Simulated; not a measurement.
# CH3BF2: molecular dynamics (part 1 of 3)

- system: CH3BF2
- method: RKS revPBE/def2-SVP

One setting was made poor on purpose. It belongs to a series of runs on one base structure; here: dynamics from the start. Figures and captions count atoms from 1; the log counts them from 0 in places.

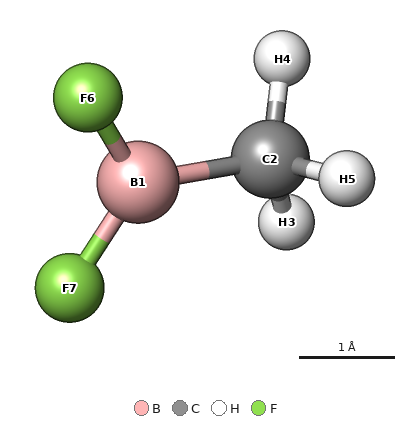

Fig. 1: The input geometry (ball-and-stick view, seen at a tilt; atoms are numbered from 1 in the order of the input). Bond lengths as drawn: B–C 1.57 Å, B–F 1.34 Å and C–H 1.11 Å.

**Summary**

| quantity | value |
| --- | --- |
| outcome | finished |
| mean temperature over the second half | 1474 K |
| trajectory | 150 steps, 75 fs |
| ensemble | nvt_nose_hoover |
| temperature in the input | 1500.0 K |
| time step | 0.5 fs |
| potential energy (last step) | −7191.1677 eV |
| mean-field energy (last step) | −7191.1677 eV |
| largest force (length of the vector) (last step) | 3.236 eV/Å |
| hardware | 1 thread of AMD EPYC (Zen 3), 32 GiB of memory available, shared host |
| wall time | 3.3 min |
| peak memory | 0.13 GiB |

**Remarks**

A deliberately poor setting: thermostat time. So short a trajectory is not equilibrated.

**The input**
```yaml
crystal:
  periodic: [false, false, false]
  atoms:
    - { symbol: B, position_ang: [-0.005475, -0.0074, 0.018959] }
    - { symbol: C, position_ang: [-0.011339, -0.021969, 1.590854] }
    - { symbol: H, position_ang: [-0.992078, -0.309713, 2.015139] }
    - { symbol: H, position_ang: [0.777029, -0.687781, 1.996007] }
    - { symbol: H, position_ang: [0.226155, 1.001129, 1.957699] }
    - { symbol: F, position_ang: [1.138495, 0.00029, -0.681265] }
    - { symbol: F, position_ang: [-1.132788, 0.025444, -0.705892] }
basis:
  gaussian: { orbitals: def2-SVP }
hamiltonian:
  xc: revpbe
md:
  timestep: 0.5
  n_steps: 150
  ensemble: nvt_nose_hoover
  temperature: 1500.0
  initial_velocities: maxwell_boltzmann
  seed: 359441
  nose_hoover: { tau: 3.0, chain_length: 1 }
```

Command:
```bash
dft run input.yaml --threads 1 --pin off --max-ram 2048MiB --backend cpu --events-out ev --progress --plain --runs-dir out
```

**Log**
```
Engine: dft, x86_64-unknown-linux-gnu
Functional definition: revPBE
  parameter kappa = 1.245
  parameter beta = 0.06672455060314922
  exchange = pbe_x(kappa = kappa, mu = beta*pi^2/3)
  correlation = pbe_c(beta = beta)
782 factors; their error is unknown
mean field evaluation 1: about -7185.2472 eV, gradient 5.5e1 eV
mean field evaluation 2: about -7179.0448 eV, gradient 7.4e1 eV
mean field evaluation 4: about -7191.6681 eV, gradient 4.2e0 eV
mean field evaluation 8: about -7191.6674 eV, gradient 4.0e-2 eV
mean field -7191.66743792 eV, -264.2889036564 hartree, gradient 4.6e-5 eV, S^2 0.000000; 0 other end points of the search recorded, 0 dependent functions left out
the calculation of the forces begins
reference -7191.66747359 eV, -264.2889049672 hartree; 16, 16 occupied and 55, 55 virtual orbitals, 782 factors
md step     0: t =     0.00 fs  T =  1500.0 K  F+E_penalty+E_count = -7191.66743792 eV  E_kin = 0.969450 eV  conserved = -7190.69798793 eV  (24 SCF iters)
these checks for a lower state are left out or cut short: starts, cluster_reference, orbital_swaps, neighbouring_geometries, increment
782 factors; their error is unknown
mean field evaluation 16: about -7191.6870 eV, gradient 7.4e-3 eV
mean field -7191.65156962 eV, -264.2883205071 hartree, gradient 1.6e-5 eV, S^2 0.000000; 0 other end points of the search recorded, 0 dependent functions left out
the calculation of the forces begins
reference -7191.65160526 eV, -264.2883218169 hartree; 16, 16 occupied and 55, 55 virtual orbitals, 782 factors
md step     1: t =     0.50 fs  T =  1476.3 K  F+E_penalty+E_count = -7191.65156962 eV  E_kin = 0.954114 eV  conserved = -7190.69756127 eV  (28 SCF iters)
[... from here on the SCF iterations and repeated set-up lines of each step are left out, up to the last step ...]
md step     2: t =     1.00 fs  T =  1413.4 K  F+E_penalty+E_count = -7191.60916508 eV  E_kin = 0.913512 eV  conserved = -7190.69684353 eV  (28 SCF iters)
md step     3: t =     1.50 fs  T =  1330.0 K  F+E_penalty+E_count = -7191.55057267 eV  E_kin = 0.859600 eV  conserved = -7190.69610131 eV  (29 SCF iters)
md step     4: t =     2.00 fs  T =  1245.8 K  F+E_penalty+E_count = -7191.48667676 eV  E_kin = 0.805161 eV  conserved = -7190.69556428 eV  (29 SCF iters)
md step     5: t =     2.50 fs  T =  1175.6 K  F+E_penalty+E_count = -7191.42541144 eV  E_kin = 0.759809 eV  conserved = -7190.69534184 eV  (29 SCF iters)
md step     6: t =     3.00 fs  T =  1126.7 K  F+E_penalty+E_count = -7191.37005735 eV  E_kin = 0.728180 eV  conserved = -7190.69540281 eV  (29 SCF iters)
md step     7: t =     3.50 fs  T =  1099.1 K  F+E_penalty+E_count = -7191.31954363 eV  E_kin = 0.710325 eV  conserved = -7190.69562276 eV  (28 SCF iters)
md step     8: t =     4.00 fs  T =  1088.3 K  F+E_penalty+E_count = -7191.27006172 eV  E_kin = 0.703370 eV  conserved = -7190.69585925 eV  (28 SCF iters)
md step     9: t =     4.50 fs  T =  1088.3 K  F+E_penalty+E_count = -7191.21694980 eV  E_kin = 0.703353 eV  conserved = -7190.69601364 eV  (29 SCF iters)
md step    10: t =     5.00 fs  T =  1093.2 K  F+E_penalty+E_count = -7191.15604420 eV  E_kin = 0.706519 eV  conserved = -7190.69604559 eV  (29 SCF iters)
md step    11: t =     5.50 fs  T =  1098.5 K  F+E_penalty+E_count = -7191.08428929 eV  E_kin = 0.709937 eV  conserved = -7190.69594736 eV  (29 SCF iters)
md step    12: t =     6.00 fs  T =  1101.3 K  F+E_penalty+E_count = -7190.99996099 eV  E_kin = 0.711794 eV  conserved = -7190.69569673 eV  (28 SCF iters)
md step    13: t =     6.50 fs  T =  1101.7 K  F+E_penalty+E_count = -7190.90316309 eV  E_kin = 0.712050 eV  conserved = -7190.69522529 eV  (28 SCF iters)
md step    14: t =     7.00 fs  T =  1104.8 K  F+E_penalty+E_count = -7190.79710215 eV  E_kin = 0.714018 eV  conserved = -7190.69443972 eV  (29 SCF iters)
md step    15: t =     7.50 fs  T =  1124.5 K  F+E_penalty+E_count = -7190.68991078 eV  E_kin = 0.726768 eV  conserved = -7190.69332979 eV  (28 SCF iters)
md step    16: t =     8.00 fs  T =  1186.7 K  F+E_penalty+E_count = -7190.59550174 eV  E_kin = 0.766970 eV  conserved = -7190.69212328 eV  (26 SCF iters)
md step    17: t =     8.50 fs  T =  1326.5 K  F+E_penalty+E_count = -7190.53096996 eV  E_kin = 0.857336 eV  conserved = -7190.69132907 eV  (27 SCF iters)
md step    18: t =     9.00 fs  T =  1576.4 K  F+E_penalty+E_count = -7190.50921403 eV  E_kin = 1.018837 eV  conserved = -7190.69146578 eV  (27 SCF iters)
md step    19: t =     9.50 fs  T =  1944.5 K  F+E_penalty+E_count = -7190.52972652 eV  E_kin = 1.256727 eV  conserved = -7190.69257393 eV  (28 SCF iters)
md step    20: t =    10.00 fs  T =  2391.8 K  F+E_penalty+E_count = -7190.57466067 eV  E_kin = 1.545844 eV  conserved = -7190.69403123 eV  (28 SCF iters)
md step    21: t =    10.50 fs  T =  2825.2 K  F+E_penalty+E_count = -7190.61536800 eV  E_kin = 1.825959 eV  conserved = -7190.69498606 eV  (28 SCF iters)
md step    22: t =    11.00 fs  T =  3122.9 K  F+E_penalty+E_count = -7190.62645357 eV  E_kin = 2.018302 eV  conserved = -7190.69497337 eV  (28 SCF iters)
md step    23: t =    11.50 fs  T =  3191.4 K  F+E_penalty+E_count = -7190.59803361 eV  E_kin = 2.062597 eV  conserved = -7190.69411353 eV  (28 SCF iters)
md step    24: t =    12.00 fs  T =  3018.9 K  F+E_penalty+E_count = -7190.53848286 eV  E_kin = 1.951137 eV  conserved = -7190.69288150 eV  (28 SCF iters)
md step    25: t =    12.50 fs  T =  2676.8 K  F+E_penalty+E_count = -7190.46729405 eV  E_kin = 1.729989 eV  conserved = -7190.69177697 eV  (27 SCF iters)
md step    26: t =    13.00 fs  T =  2270.2 K  F+E_penalty+E_count = -7190.40426775 eV  E_kin = 1.467235 eV  conserved = -7190.69109808 eV  (27 SCF iters)
md step    27: t =    13.50 fs  T =  1885.5 K  F+E_penalty+E_count = -7190.36212601 eV  E_kin = 1.218595 eV  conserved = -7190.69088245 eV  (28 SCF iters)
md step    28: t =    14.00 fs  T =  1568.2 K  F+E_penalty+E_count = -7190.34517361 eV  E_kin = 1.013502 eV  conserved = -7190.69099477 eV  (28 SCF iters)
md step    29: t =    14.50 fs  T =  1329.9 K  F+E_penalty+E_count = -7190.35193687 eV  E_kin = 0.859499 eV  conserved = -7190.69126681 eV  (29 SCF iters)
md step    30: t =    15.00 fs  T =  1164.1 K  F+E_penalty+E_count = -7190.37845526 eV  E_kin = 0.752357 eV  conserved = -7190.69159012 eV  (29 SCF iters)
md step    31: t =    15.50 fs  T =  1058.0 K  F+E_penalty+E_count = -7190.42032728 eV  E_kin = 0.683799 eV  conserved = -7190.69193304 eV  (29 SCF iters)
md step    32: t =    16.00 fs  T =   998.4 K  F+E_penalty+E_count = -7190.47331677 eV  E_kin = 0.645267 eV  conserved = -7190.69230824 eV  (28 SCF iters)
md step    33: t =    16.50 fs  T =   973.3 K  F+E_penalty+E_count = -7190.53316430 eV  E_kin = 0.629047 eV  conserved = -7190.69272945 eV  (28 SCF iters)
md step    34: t =    17.00 fs  T =   972.2 K  F+E_penalty+E_count = -7190.59533931 eV  E_kin = 0.628343 eV  conserved = -7190.69317256 eV  (29 SCF iters)
md step    35: t =    17.50 fs  T =   986.2 K  F+E_penalty+E_count = -7190.65528541 eV  E_kin = 0.637390 eV  conserved = -7190.69355477 eV  (27 SCF iters)
md step    36: t =    18.00 fs  T =  1009.0 K  F+E_penalty+E_count = -7190.70942252 eV  E_kin = 0.652111 eV  conserved = -7190.69374681 eV  (28 SCF iters)
md step    37: t =    18.50 fs  T =  1038.6 K  F+E_penalty+E_count = -7190.75671826 eV  E_kin = 0.671268 eV  conserved = -7190.69363797 eV  (28 SCF iters)
md step    38: t =    19.00 fs  T =  1079.0 K  F+E_penalty+E_count = -7190.79996553 eV  E_kin = 0.697353 eV  conserved = -7190.69324674 eV  (28 SCF iters)
md step    39: t =    19.50 fs  T =  1138.7 K  F+E_penalty+E_count = -7190.84534339 eV  E_kin = 0.735912 eV  conserved = -7190.69280133 eV  (28 SCF iters)
md step    40: t =    20.00 fs  T =  1226.0 K  F+E_penalty+E_count = -7190.89927944 eV  E_kin = 0.792380 eV  conserved = -7190.69266067 eV  (28 SCF iters)
md step    41: t =    20.50 fs  T =  1341.9 K  F+E_penalty+E_count = -7190.96367065 eV  E_kin = 0.867275 eV  conserved = -7190.69305899 eV  (28 SCF iters)
md step    42: t =    21.00 fs  T =  1474.1 K  F+E_penalty+E_count = -7191.03275569 eV  E_kin = 0.952717 eV  conserved = -7190.69388871 eV  (28 SCF iters)
md step    43: t =    21.50 fs  T =  1598.8 K  F+E_penalty+E_count = -7191.09453363 eV  E_kin = 1.033326 eV  conserved = -7190.69476629 eV  (28 SCF iters)
md step    44: t =    22.00 fs  T =  1689.2 K  F+E_penalty+E_count = -7191.13611920 eV  E_kin = 1.091711 eV  conserved = -7190.69531698 eV  (28 SCF iters)
md step    45: t =    22.50 fs  T =  1725.9 K  F+E_penalty+E_count = -7191.14935732 eV  E_kin = 1.115437 eV  conserved = -7190.69539336 eV  (27 SCF iters)
md step    46: t =    23.00 fs  T =  1704.3 K  F+E_penalty+E_count = -7191.13346157 eV  E_kin = 1.101511 eV  conserved = -7190.69506627 eV  (27 SCF iters)
md step    47: t =    23.50 fs  T =  1634.8 K  F+E_penalty+E_count = -7191.09426692 eV  E_kin = 1.056546 eV  conserved = -7190.69450506 eV  (27 SCF iters)
md step    48: t =    24.00 fs  T =  1537.2 K  F+E_penalty+E_count = -7191.04158154 eV  E_kin = 0.993464 eV  conserved = -7190.69388713 eV  (28 SCF iters)
md step    49: t =    24.50 fs  T =  1434.2 K  F+E_penalty+E_count = -7190.98614161 eV  E_kin = 0.926911 eV  conserved = -7190.69336216 eV  (28 SCF iters)
md step    50: t =    25.00 fs  T =  1345.2 K  F+E_penalty+E_count = -7190.93704170 eV  E_kin = 0.869376 eV  conserved = -7190.69302708 eV  (28 SCF iters)
md step    51: t =    25.50 fs  T =  1282.8 K  F+E_penalty+E_count = -7190.90015004 eV  E_kin = 0.829078 eV  conserved = -7190.69290931 eV  (28 SCF iters)
md step    52: t =    26.00 fs  T =  1252.8 K  F+E_penalty+E_count = -7190.87770537 eV  E_kin = 0.809655 eV  conserved = -7190.69297454 eV  (28 SCF iters)
md step    53: t =    26.50 fs  T =  1254.8 K  F+E_penalty+E_count = -7190.86884783 eV  E_kin = 0.810987 eV  conserved = -7190.69316581 eV  (28 SCF iters)
md step    54: t =    27.00 fs  T =  1284.5 K  F+E_penalty+E_count = -7190.87045351 eV  E_kin = 0.830196 eV  conserved = -7190.69344610 eV  (28 SCF iters)
md step    55: t =    27.50 fs  T =  1334.0 K  F+E_penalty+E_count = -7190.87766523 eV  E_kin = 0.862177 eV  conserved = -7190.69381137 eV  (26 SCF iters)
md step    56: t =    28.00 fs  T =  1391.9 K  F+E_penalty+E_count = -7190.88396963 eV  E_kin = 0.899588 eV  conserved = -7190.69426064 eV  (29 SCF iters)
md step    57: t =    28.50 fs  T =  1443.6 K  F+E_penalty+E_count = -7190.88131121 eV  E_kin = 0.932986 eV  conserved = -7190.69472894 eV  (29 SCF iters)
md step    58: t =    29.00 fs  T =  1473.5 K  F+E_penalty+E_count = -7190.86127705 eV  E_kin = 0.952314 eV  conserved = -7190.69501411 eV  (28 SCF iters)
md step    59: t =    29.50 fs  T =  1471.2 K  F+E_penalty+E_count = -7190.81843307 eV  E_kin = 0.950821 eV  conserved = -7190.69476574 eV  (29 SCF iters)
md step    60: t =    30.00 fs  T =  1440.5 K  F+E_penalty+E_count = -7190.75576822 eV  E_kin = 0.931018 eV  conserved = -7190.69366944 eV  (28 SCF iters)
md step    61: t =    30.50 fs  T =  1406.8 K  F+E_penalty+E_count = -7190.68926257 eV  E_kin = 0.909188 eV  conserved = -7190.69186154 eV  (28 SCF iters)
md step    62: t =    31.00 fs  T =  1412.0 K  F+E_penalty+E_count = -7190.64556621 eV  E_kin = 0.912549 eV  conserved = -7190.69022190 eV  (28 SCF iters)
md step    63: t =    31.50 fs  T =  1494.4 K  F+E_penalty+E_count = -7190.64895909 eV  E_kin = 0.965811 eV  conserved = -7190.68991690 eV  (28 SCF iters)
md step    64: t =    32.00 fs  T =  1660.6 K  F+E_penalty+E_count = -7190.70415974 eV  E_kin = 1.073246 eV  conserved = -7190.69127969 eV  (28 SCF iters)
md step    65: t =    32.50 fs  T =  1872.5 K  F+E_penalty+E_count = -7190.79030947 eV  E_kin = 1.210223 eV  conserved = -7190.69336648 eV  (28 SCF iters)
md step    66: t =    33.00 fs  T =  2062.8 K  F+E_penalty+E_count = -7190.87334529 eV  E_kin = 1.333212 eV  conserved = -7190.69486533 eV  (28 SCF iters)
md step    67: t =    33.50 fs  T =  2169.4 K  F+E_penalty+E_count = -7190.92596358 eV  E_kin = 1.402112 eV  conserved = -7190.69516521 eV  (28 SCF iters)
md step    68: t =    34.00 fs  T =  2165.0 K  F+E_penalty+E_count = -7190.93942485 eV  E_kin = 1.399235 eV  conserved = -7190.69448086 eV  (28 SCF iters)
md step    69: t =    34.50 fs  T =  2063.5 K  F+E_penalty+E_count = -7190.92238358 eV  E_kin = 1.333648 eV  conserved = -7190.69337274 eV  (28 SCF iters)
md step    70: t =    35.00 fs  T =  1905.4 K  F+E_penalty+E_count = -7190.89224961 eV  E_kin = 1.231485 eV  conserved = -7190.69234337 eV  (29 SCF iters)
md step    71: t =    35.50 fs  T =  1735.1 K  F+E_penalty+E_count = -7190.86616449 eV  E_kin = 1.121421 eV  conserved = -7190.69168350 eV  (29 SCF iters)
md step    72: t =    36.00 fs  T =  1584.9 K  F+E_penalty+E_count = -7190.85550811 eV  E_kin = 1.024335 eV  conserved = -7190.69145913 eV  (29 SCF iters)
md step    73: t =    36.50 fs  T =  1470.4 K  F+E_penalty+E_count = -7190.86462983 eV  E_kin = 0.950319 eV  conserved = -7190.69157402 eV  (29 SCF iters)
md step    74: t =    37.00 fs  T =  1393.9 K  F+E_penalty+E_count = -7190.89249078 eV  E_kin = 0.900896 eV  conserved = -7190.69187763 eV  (27 SCF iters)
md step    75: t =    37.50 fs  T =  1350.5 K  F+E_penalty+E_count = -7190.93517543 eV  E_kin = 0.872800 eV  conserved = -7190.69225884 eV  (29 SCF iters)
md step    76: t =    38.00 fs  T =  1331.9 K  F+E_penalty+E_count = -7190.98771582 eV  E_kin = 0.860820 eV  conserved = -7190.69267998 eV  (29 SCF iters)
md step    77: t =    38.50 fs  T =  1329.3 K  F+E_penalty+E_count = -7191.04476200 eV  E_kin = 0.859101 eV  conserved = -7190.69314968 eV  (29 SCF iters)
md step    78: t =    39.00 fs  T =  1332.9 K  F+E_penalty+E_count = -7191.10056273 eV  E_kin = 0.861485 eV  conserved = -7190.69366569 eV  (29 SCF iters)
md step    79: t =    39.50 fs  T =  1333.6 K  F+E_penalty+E_count = -7191.14911859 eV  E_kin = 0.861906 eV  conserved = -7190.69415930 eV  (28 SCF iters)
md step    80: t =    40.00 fs  T =  1323.8 K  F+E_penalty+E_count = -7191.18526994 eV  E_kin = 0.855602 eV  conserved = -7190.69447256 eV  (29 SCF iters)
md step    81: t =    40.50 fs  T =  1301.7 K  F+E_penalty+E_count = -7191.20692384 eV  E_kin = 0.841269 eV  conserved = -7190.69441030 eV  (29 SCF iters)
md step    82: t =    41.00 fs  T =  1273.7 K  F+E_penalty+E_count = -7191.21753646 eV  E_kin = 0.823182 eV  conserved = -7190.69389080 eV  (29 SCF iters)
md step    83: t =    41.50 fs  T =  1255.3 K  F+E_penalty+E_count = -7191.22671851 eV  E_kin = 0.811268 eV  conserved = -7190.69312115 eV  (29 SCF iters)
md step    84: t =    42.00 fs  T =  1264.7 K  F+E_penalty+E_count = -7191.24677708 eV  E_kin = 0.817368 eV  conserved = -7190.69259359 eV  (28 SCF iters)
md step    85: t =    42.50 fs  T =  1312.6 K  F+E_penalty+E_count = -7191.28561475 eV  E_kin = 0.848358 eV  conserved = -7190.69276204 eV  (29 SCF iters)
md step    86: t =    43.00 fs  T =  1393.0 K  F+E_penalty+E_count = -7191.34050791 eV  E_kin = 0.900266 eV  conserved = -7190.69363076 eV  (28 SCF iters)
md step    87: t =    43.50 fs  T =  1482.7 K  F+E_penalty+E_count = -7191.39819811 eV  E_kin = 0.958251 eV  conserved = -7190.69471411 eV  (29 SCF iters)
```
